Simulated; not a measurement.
## LaAs (model cell, started as CsCl type): phonons and vibrational spectra

Task: relax LaAs (model cell, started as CsCl type), then find its harmonic phonons.

Program: an electronic-structure code. Level of theory: DFT PBEsol, scalar-relativistic, plane waves, PAW. Results are calculated unless marked as measured.

The structure was built from a prototype and need not be the compound's stable phase.

### Step 1. The structure

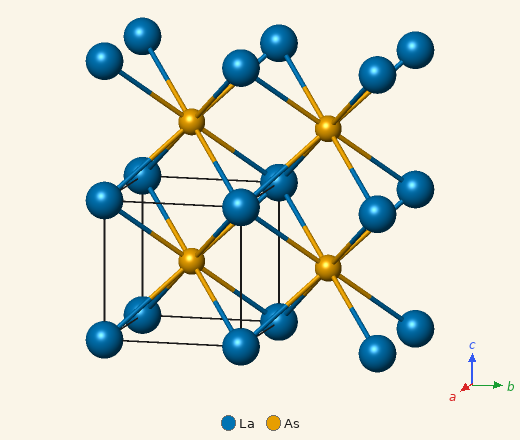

Start, viewed slightly off an axis; lanthanum blue, arsenic orange. 1×2×2 cells are drawn. Some periodic images of atoms are drawn too.

### Step 2. Relaxation

Harmonic phonons are second derivatives at a point where the forces vanish, and they are wanted at zero stress, so atoms and cell are relaxed first.

The input, input.yaml:

```yaml
crystal:
  lattice:
    - [3.69874, 0.0, 0.0]
    - [0.0, 3.69874, 0.0]
    - [0.0, 0.0, 3.69874]
  atoms:
    - { symbol: La, position: [0.0, 0.0, 0.0] }
    - { symbol: As, position: [0.5, 0.5, 0.5] }
kpoints:
  mp_grid: { grid: [10, 10, 10] }
hamiltonian:
  xc: pbesol
scf:
  occupations: { method: gaussian, width: 0.1 }
output:
  forces: true
  stress: true
  eigenvalues: true
relax:
  adjacent_minimum: "off"
  f_tol: 0.005
  max_steps: 80
  cell: { stress_tol: 0.05 }
```

Launch:

```sh
> dft run input.yaml --threads 4 --pin off --max-ram 7168MiB --backend cpu --events-out ev --progress --plain --runs-dir out
```

Numbers of over 12 decimals in the logs are rounded to 6 here.

What it wrote:

```text
Engine: dft, aarch64-unknown-linux-gnu
Pseudopotentials: kind: paw
Pseudopotential: La, paw, valence charge 11, recommended cutoff 420 eV (normal), La.paw
Pseudopotential: As, paw, valence charge 15, recommended cutoff 420 eV (normal), As.paw
Functional definition: PBEsol
  exchange = pbesol_x
  correlation = pbesol_c
Crystal: 2 atoms, lattice volume = 50.601 Å³
Basis set: ecut = 420 eV, 1021 PW (Γ), exchange–correlation on 50×50×50 points (8 copies of the dense FFT grid, shifted against one another)
Bands: 17, of which v1, the nominal top of the filled ones, is band 13 counted from 1 (12 counted from 0)
Symmetry: 48 space group operations
Space group: Pm-3m (ITA 221), of the structure as read, at distance tolerance 3.7e-5 Å
k-points: 56 of 1000
Non-local potential: La, projectors of the file, l = 0: 3, l = 1: 2, l = 2: 2, l = 3: 3
Non-local potential: As, projectors of the file, l = 0: 2, l = 1: 2, l = 2: 3, l = 3: 1
PAW form: soft (Blöchl's): semilocal exchange-correlation on the pseudo side does not see the compensation charge
PAW frozen core: La, regenerated for the run's functional, and the local potential with it (the file was generated under x = pbe(κ = 0.804, μ = 0.219515), c = pbe(β = 0.066725))
PAW frozen core: As, regenerated for the run's functional, and the local potential with it (the file was generated under x = pbe(κ = 0.804, μ = 0.219515), c = pbe(β = 0.066725))
PAW one-centre angular grid: La, 590 points (default); XC on 64 Gauss nodes
PAW one-centre angular grid: As, 590 points (default); XC on 64 Gauss nodes
Initial density: superposition of atomic densities (neutral atoms: chi_scale 0, normalization atom), corrected by the library's trained network
Initial wavefunctions: pseudopotential atomic-orbital guess
Functional: x = pbesol(κ = 0.804, μ = 0.123457), c = pbesol(β = 0.046)
SCF iter   1: F=—  HF=-10976.754232 eV  |F-HF|=—  |Δ(HF+E_count)|=         —  Δρ=5.95e-3  dr2=2.58e-2  ethr=1.77e-3  ⟨swp⟩=4.1  Hψ=3824  notcnv=0
preconditioner: auto → Resta (q_TF=auto, 2.442 Å⁻¹)  ε∞=4.2  [insulator: Δε(μ)=0.148 eV  Ē_g=10.908 eV  σ=0.100 eV  W_gap=0.52  n_scr=18 (ndim 8)  ℏωp=19.5 eV  f_vac=0.000  D(μ)=0.74/eV (n_scr^D=0)  ε∞_Penn≈4.2]
SCF iter   2: F=—  HF=-10976.748828 eV  |F-HF|=—  |Δ(HF+E_count)|=   5.40e-3  Δρ=3.06e-3  dr2=4.31e-3  ethr=9.92e-5  ⟨swp⟩=1.5  Hψ=1455  notcnv=0
preconditioner: auto → Kerker (q_TF=auto, 2.442 Å⁻¹)  [metal: Δε(μ)=0.001 eV  Ē_g=10.875 eV  σ=0.100 eV  W_gap=0.00  n_scr=18 (ndim 8)  ℏωp=19.5 eV  f_vac=0.000  D(μ)=0.75/eV (n_scr^D=0)]
SCF iter   3: F=—  HF=-10976.748099 eV  |F-HF|=—  |Δ(HF+E_count)|=   7.29e-4  Δρ=8.61e-4  dr2=3.53e-4  ethr=1.66e-5  ⟨swp⟩=2.0  Hψ=1904  notcnv=0
SCF iter   4: F=—  HF=-10976.748045 eV  |F-HF|=—  |Δ(HF+E_count)|=   5.37e-5  Δρ=4.16e-4  dr2=7.87e-5  ethr=1.36e-6  ⟨swp⟩=2.0  Hψ=1674  notcnv=0
SCF iter   5: F=—  HF=-10976.748068 eV  |F-HF|=—  |Δ(HF+E_count)|=   2.30e-5  Δρ=1.23e-4  dr2=6.86e-6  ethr=3.03e-7  ⟨swp⟩=2.3  Hψ=1619  notcnv=0
SCF iter   6: F=—  HF=-10976.748070 eV  |F-HF|=—  |Δ(HF+E_count)|=   2.21e-6  Δρ=1.98e-5  dr2=1.40e-7  ethr=2.64e-8  ⟨swp⟩=2.1  Hψ=1188  notcnv=0
SCF iter   7: F=-10976.748071 eV  HF=-10976.748071 eV  |F-HF|=2.87e-9  |Δ(HF+E_count)|=   9.79e-8  Δρ=3.60e-6  dr2=4.41e-9  ethr=3.85e-10  ⟨swp⟩=5.2  Hψ=4431  notcnv=0
SCF 1 converged in 7 iterations: F = -10976.748071 eV  dr2 = 4.41e-9
  greatest PAW one-centre occupation: 0.999 electrons in one spin orbital (limit 2), on the As atom at site 1 (counted from 0), in its partial waves of l = 2
relax step   1: F+E_penalty+E_count = -10976.74807057 eV  Δ(F+E_penalty+E_count) = +0.000e0 eV  max|allowed force component| = 8.217e-31 eV/Å  Δτ_max = 0.0000 Å  P = -0.789 GPa  Ω = 50.601 Å³  (7 SCF iters, dr2 threshold 1.00e-7 eV, accepted)
Crystal: 2 atoms, lattice volume = 49.688 Å³
Basis set: ecut = 420 eV, 949 PW (Γ), exchange–correlation on 50×50×50 points (8 copies of the dense FFT grid, shifted against one another)
Initial density: handed on by an earlier stage of this run
Initial wavefunctions: those handed on with the density
iter 1 solved again at ethr=1.87e-6 eV; its pass at ethr=3.10e-3 eV (dr2=4.87e-4 eV) is discarded
SCF iter   1: F=—  HF=-10976.749063 eV  |F-HF|=—  |Δ(HF+E_count)|=         —  Δρ=7.71e-4  dr2=5.76e-4  ethr=1.87e-6  ⟨swp⟩=2.0  Hψ=7118  notcnv=0
preconditioner: auto → Kerker (q_TF=auto, 2.449 Å⁻¹)  [metal: Δε(μ)=0.079 eV  Ē_g=10.903 eV  σ=0.100 eV  W_gap=0.39  n_scr=18 (ndim 8)  ℏωp=19.7 eV  f_vac=0.000  D(μ)=0.79/eV (n_scr^D=0)]
SCF iter   2: F=—  HF=-10976.748931 eV  |F-HF|=—  |Δ(HF+E_count)|=   1.32e-4  Δρ=3.93e-4  dr2=1.16e-4  ethr=1.87e-6  ⟨swp⟩=2.0  Hψ=1145  notcnv=0
SCF iter   3: F=—  HF=-10976.748897 eV  |F-HF|=—  |Δ(HF+E_count)|=   3.40e-5  Δρ=1.21e-4  dr2=7.30e-6  ethr=4.44e-7  ⟨swp⟩=2.9  Hψ=1654  notcnv=0
SCF iter   4: F=—  HF=-10976.748894 eV  |F-HF|=—  |Δ(HF+E_count)|=   2.88e-6  Δρ=4.12e-5  dr2=4.92e-7  ethr=2.81e-8  ⟨swp⟩=2.0  Hψ=1674  notcnv=0
SCF iter   5: F=-10976.748894 eV  HF=-10976.748894 eV  |F-HF|=2.53e-9  |Δ(HF+E_count)|=   5.26e-9  Δρ=1.35e-5  dr2=6.74e-8  ethr=7.69e-10  ⟨swp⟩=5.7  Hψ=4597  notcnv=0
SCF 2 converged in 5 iterations: F = -10976.748894 eV  dr2 = 6.74e-8
relax step   2: F+E_penalty+E_count = -10976.74889405 eV  Δ(F+E_penalty+E_count) = -8.235e-4 eV  max|allowed force component| = 1.643e-31 eV/Å  Δτ_max = 0.0000 Å  P = +0.545 GPa  Ω = 49.688 Å³  energy of the carried Pulay correction = +6.794e-5 eV  (5 SCF iters, dr2 threshold 2.00e-7 eV, accepted)
Crystal: 2 atoms, lattice volume = 50.057 Å³
iter 1 solved again at ethr=4.26e-7 eV; its pass at ethr=3.10e-3 eV (dr2=1.11e-4 eV) is discarded
SCF iter   1: F=—  HF=-10976.749503 eV  |F-HF|=—  |Δ(HF+E_count)|=         —  Δρ=3.13e-4  dr2=9.66e-5  ethr=4.26e-7  ⟨swp⟩=2.1  Hψ=6978  notcnv=0
preconditioner: auto → Kerker (q_TF=auto, 2.446 Å⁻¹)  [metal: Δε(μ)=0.084 eV  Ē_g=10.895 eV  σ=0.100 eV  W_gap=0.40  n_scr=18 (ndim 8)  ℏωp=19.6 eV  f_vac=0.000  D(μ)=0.76/eV (n_scr^D=0)]
SCF iter   2: F=—  HF=-10976.749486 eV  |F-HF|=—  |Δ(HF+E_count)|=   1.67e-5  Δρ=1.60e-4  dr2=1.98e-5  ethr=3.71e-7  ⟨swp⟩=2.0  Hψ=1116  notcnv=0
SCF iter   3: F=—  HF=-10976.749479 eV  |F-HF|=—  |Δ(HF+E_count)|=   6.65e-6  Δρ=4.62e-5  dr2=1.09e-6  ethr=7.61e-8  ⟨swp⟩=2.9  Hψ=1610  notcnv=0
SCF iter   4: F=-10976.749479 eV  HF=-10976.749479 eV  |F-HF|=1.65e-8  |Δ(HF+E_count)|=   4.68e-7  Δρ=1.60e-5  dr2=6.92e-8  ethr=7.69e-10  ⟨swp⟩=6.0  Hψ=4970  notcnv=0
SCF 3 converged in 4 iterations: F = -10976.749479 eV  dr2 = 6.92e-8
relax step   3: F+E_penalty+E_count = -10976.74947899 eV  Δ(F+E_penalty+E_count) = -5.849e-4 eV  max|allowed force component| = 3.944e-31 eV/Å  Δτ_max = 0.0000 Å  P = -0.009 GPa  Ω = 50.057 Å³  energy of the carried Pulay correction = +4.034e-5 eV  (4 SCF iters, dr2 threshold 2.00e-7 eV, accepted)
Initial wavefunctions: pseudopotential atomic-orbital guess (no wavefunctions were taken with the density)
iter 1 solved again at ethr=3.80e-8 eV; its pass at ethr=3.10e-3 eV (dr2=9.89e-6 eV) is discarded
SCF iter   1: F=—  HF=-10976.749434 eV  |F-HF|=—  |Δ(HF+E_count)|=         —  Δρ=1.47e-5  dr2=5.75e-8  ethr=3.80e-8  ⟨swp⟩=3.0  Hψ=6877  notcnv=0
preconditioner: auto → Kerker (q_TF=auto, 2.446 Å⁻¹)  [metal: Δε(μ)=0.083 eV  Ē_g=10.893 eV  σ=0.100 eV  W_gap=0.39  n_scr=18 (ndim 8)  ℏωp=19.6 eV  f_vac=0.000  D(μ)=0.76/eV (n_scr^D=0)]
SCF iter   2: F=—  HF=-10976.749440 eV  |F-HF|=—  |Δ(HF+E_count)|=   5.70e-6  Δρ=8.45e-6  dr2=2.13e-8  ethr=2.21e-10  ⟨swp⟩=2.0  Hψ=1643  notcnv=0
SCF iter   3: F=—  HF=-10976.749440 eV  |F-HF|=—  |Δ(HF+E_count)|=   1.20e-8  Δρ=1.83e-6  dr2=1.34e-9  ethr=8.21e-11  ⟨swp⟩=2.0  Hψ=1547  notcnv=0
SCF iter   4: F=—  HF=-10976.749440 eV  |F-HF|=—  |Δ(HF+E_count)|=  9.09e-12  Δρ=7.13e-7  dr2=2.73e-10  ethr=5.17e-12  ⟨swp⟩=2.0  Hψ=1681  notcnv=0
SCF iter   5: F=—  HF=-10976.749440 eV  |F-HF|=—  |Δ(HF+E_count)|=  3.64e-12  Δρ=3.33e-7  dr2=4.91e-11  ethr=1.05e-12  ⟨swp⟩=2.0  Hψ=1669  notcnv=0
SCF iter   6: F=-10976.749440 eV  HF=-10976.749440 eV  |F-HF|=0.00e0  |Δ(HF+E_count)|=  2.36e-11  Δρ=4.37e-8  dr2=8.11e-13  ethr=1.00e-12  ⟨swp⟩=5.5  Hψ=4135  notcnv=0
SCF 4 converged in 6 iterations: F = -10976.749440 eV  dr2 = 8.11e-13
relax step   4: F+E_penalty+E_count = -10976.74943956 eV  Δ(F+E_penalty+E_count) = +3.942e-5 eV  max|allowed force component| = 1.233e-31 eV/Å  Δτ_max = 0.0000 Å  P = -0.010 GPa  Ω = 50.057 Å³  stress off target by 9.75e-3 GPa  SCF on the basis re-selected at this cell (its energy is not comparable with the rows above)  (6 SCF iters)
basis re-selected at this cell: Δ(F+E_penalty+E_count) = +3.942e-5 eV, ΔP = -0.000 GPa vs the last step (what re-selecting the basis moved, of the pressure what is left beyond the Pulay correction that the steps carried, after the strain that the cell walked since its last selection, with what the two solves' SCF thresholds leave and, on support functions, any second-order correction that the steps lacked; it is no m [...]
SCF converged after 6 iterations
Free energy (F): -10976.749440 eV
Harris-Foulkes:  -10976.749440 eV  (|F-HF|=0.00e0)
Internal energy: -10976.745616 eV  (E = F + TS)
E sigma→0 (E₀):  -10976.747528 eV
Entropy (-TS):   -0.003824 eV (-1.912 meV/atom)
Fermi energy:    12.576994 eV
--- Per-component energies (eV) ---
  E_band       = -209.801827
  E_kinetic    = 297.185668
  E_local      = -1984.884310  (includes V_loc(G=0)·N_el)
  E_nonlocal   = -569.768204
  E_hartree    = 1055.591692
  E_xc         = -218.159221
  E_vxc        = -228.020242  (∫ρ·V_xc dr)
  E_paw        = -7123.004130  (= ΣΔE_a)
  E_vpaw       = 164.501825  (= ΣTr[D̂ρ^β])
  E_aug_tail   = 0.000007  (compensation charges beyond the density's cutoff)
  E_ewald      = -2434.843056
  E_core_change = 1.135938  (= ΣΔE_core)
  E_smearing   = -0.003824  (= −TS)
  E_closure    = 0.000000  (closes the sum)
  Σ components = -10976.749440   (vs F -10976.749440, Δ=0.00e0)
--- Forces (eV/Å), atoms counted from 1 ---
  atom   1  La    -0.00000000    -0.00000000     0.00000000
  atom   2  As     0.00000000     0.00000000     0.00000000
  max |Σ_I F_I| component: 8.22e-32 eV/Å
--- Stress (GPa, compression-positive) ---
       -0.009755      -0.000000      -0.000000
       -0.000000      -0.009755      -0.000000
       -0.000000      -0.000000      -0.009755
  P = ⅓ Tr σ = -0.0098 GPa (-0.098 kbar)
--- Band table (eV; the first three rows and the last of 56) ---
  k-point 0: bands = [... 9 lower, 1.7932, 11.7357, 11.7357, 12.8537, 12.8537, 12.8537, 14.7793, 14.7793]
  k-point 1: bands = [... 9 lower, 1.9383, 11.4648, 11.8017, 12.7433, 12.7433, 12.8754, 14.7488, 14.7780]
  k-point 2: bands = [... 9 lower, 2.3124, 10.5374, 11.9903, 12.4510, 12.4510, 13.4296, 14.6542, 14.7775]
  k-point 55: bands = [... 9 lower, 3.7377, 8.5815, 8.5815, 8.5815, 14.8078, 14.8078, 14.8078, 15.1176]
--- Relaxed structure (3 steps of the walk, 3 accepted, 1 SCFs on fresh bases) ---
  F+E_penalty+E_count = -10976.74943956 eV   max|allowed force component| = 1.233e-31 eV/Å   (the final SCF, on the basis selected at the relaxed cell)
  cell:  # Å, volume = 50.0571 Å³
    - [3.685434, 0, 0]
    - [0, 3.685434, 0.0]
    - [0, 0.0, 3.685434]
  atoms:
    - { symbol: La, position: [0, 0, 0] }
    - { symbol: As, position: [0.5, 0.5, 0.5] }
```

The job ended after 4 s (4 threads of Arm Neoverse V2, shared host; peak memory 0.39 GiB).

The steps of the relaxation:

```tsv
step	energy less that of the first step (eV)	largest force component (eV/Å)	pressure (GPa)	volume (Å³)
1	0.0000	0.0000	-0.79	50.60
2	-0.0008	0.0000	0.54	49.69
3	-0.0014	0.0000	-0.01	50.06
4*	-0.0014	0.0000	-0.01	50.06
```

Relaxation steps marked * repeat the geometry before them on a plane-wave basis chosen anew for their cell, so energy and pressure can jump there.

The run keeps the 48 symmetry operations that it works with, so distortions that break them were not tested.

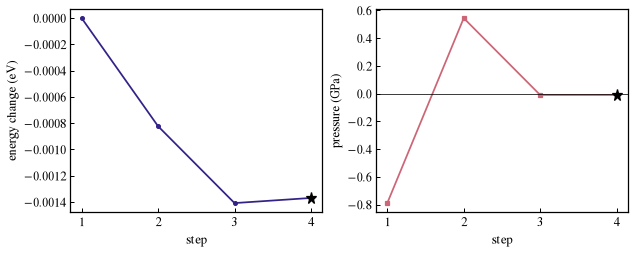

Energy and pressure along the relaxation. Stars mark steps on a basis chosen anew.

```tsv
conventional cell, symmetrised	before	after	change
a (Å)	3.699	3.685	-0.4 %
b (Å)	3.699	3.685	-0.4 %
c (Å)	3.699	3.685	-0.4 %
volume (Å³/atom)	25.30	25.03	-1.1 %
```

Final coordinates:

```cif
data_structure
_symmetry_space_group_name_H-M 'P 1'
_symmetry_Int_Tables_number 1
_cell_length_a 3.6854
_cell_length_b 3.6854
_cell_length_c 3.6854
_cell_angle_alpha 90.000
_cell_angle_beta 90.000
_cell_angle_gamma 90.000
_cell_volume 50.06
loop_
_atom_site_label
_atom_site_type_symbol
_atom_site_fract_x
_atom_site_fract_y
_atom_site_fract_z
_atom_site_occupancy
La1 La 0.00000 0.00000 0.00000 1
As2 As 0.50000 0.50000 0.50000 1
```

This step gave:

| Item | Value |
| --- | --- |
| pressure | -0.009755 GPa |
| volume per atom | 25.03 Å³ |
| gap on the k-mesh | 0 eV |

In this step the volume went from 25.30 to 25.03 Å³/atom.

### Step 3. Relaxing to small forces for the phonons

Phonons need a cell at rest on their own settings, so the relaxation is repeated with tight tolerances on forces and stress on the k mesh and occupations of the first response run.

The input, input.yaml:

```yaml
crystal:
  lattice:
    - [3.6854344254, 0.0, 0.0]
    - [0.0, 3.6854344254, 0.0]
    - [0.0, 0.0, 3.6854344254]
  atoms:
    - { symbol: La, position: [0.0, 0.0, 0.0] }
    - { symbol: As, position: [0.5, 0.5, 0.5] }
kpoints:
  mp_grid: { grid: [12, 12, 12] }
hamiltonian:
  xc: pbesol
scf:
  occupations: { method: methfessel_paxton, width: 0.15 }
output:
  forces: true
  stress: true
  eigenvalues: true
  write_density: true
  write_potential: true
  elf: true
  volumetric_format: npy
relax:
  adjacent_minimum: "off"
  f_tol: 0.001
  max_steps: 60
  cell: { stress_tol: 0.01 }
```

What it wrote:

```text
[...]
Crystal: 2 atoms, lattice volume = 50.057 Å³
Basis set: ecut = 420 eV, 949 PW (Γ), exchange–correlation on 50×50×50 points (8 copies of the dense FFT grid, shifted against one another)
Bands: 17, of which v1, the nominal top of the filled ones, is band 13 counted from 1 (12 counted from 0)
Symmetry: 48 space group operations
[...]
k-points: 84 of 1728
[...]
k-point 83: bands = [... 9 lower, 3.7399, 8.5808, 8.5808, 8.5808, 14.8044, 14.8044, 14.8044, 15.1147]
--- Relaxed structure (3 steps of the walk, 3 accepted, 1 SCFs on fresh bases) ---
[...]
cell:  # Å, volume = 50.0697 Å³
    - [3.685742, 0, 0]
    - [0, 3.685742, 0]
    - [0, 0, 3.685742]
  atoms:
    - { symbol: La, position: [0, 0, 0] }
    - { symbol: As, position: [0.5, 0.5, 0.5] }
[key lines of the parts left out:]
SCF converged after 4 iterations
Free energy (F): -10976.745144 eV
Fermi energy:    12.564583 eV
P = ⅓ Tr σ = 0.0000 GPa (0.000 kbar)
```

Wall time 5.5 s (4 threads); peak memory 0.41 GiB.

Little changed from the start: no atom moved by 0.005 Å and no cell edge by 0.1 %.

Numbers from this step:

| Property | Result |
| --- | --- |
| pressure | 7.69e-6 GPa |

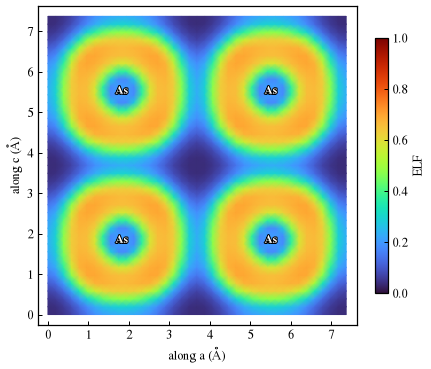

ELF in the ac plane at fractional y = 0.500, with atoms of As within 0.2 Å of it. It is the smooth field of the valence electrons, not physical close to the nuclei.

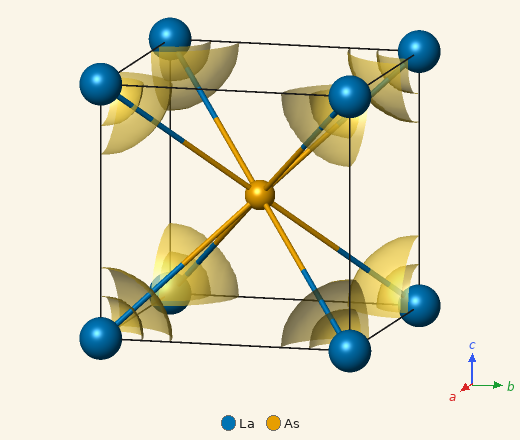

Surface of ELF = 0.76.

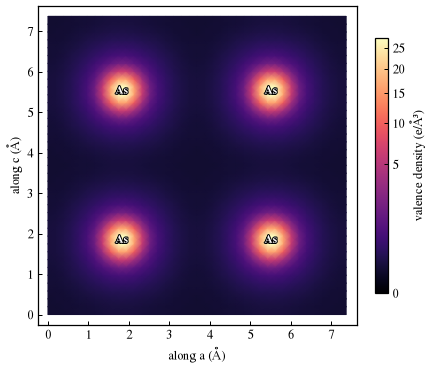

Valence density in the ac plane at fractional y = 0.500, with atoms of As within 0.2 Å of it. It is the smooth field of the valence electrons, not physical close to the nuclei. The colour scale is stretched toward low values.

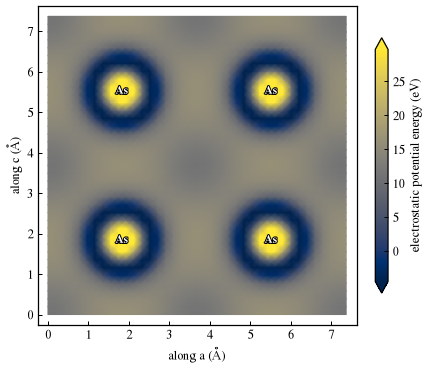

Electrostatic potential energy in the ac plane at fractional y = 0.500, with atoms of As within 0.2 Å of it. With pseudopotentials it is smooth inside the atoms' cores, unlike the true potential.

The forces vanish by symmetry and the pressure is 0.000 GPa, within the tolerances set. The cell now holds 25.03 Å³/atom.

(Part 1 of 2 ends here.)

[Logs are printed without paths, hosts, clocks, repeated set-up lines and the standing remarks that a program may print on its own settings, such as how far it seeks lower states.]

[Hosts, paths, dates, database ids (printed as entryN), source tags and the programs' standing remarks are cut or masked in the printed files.]
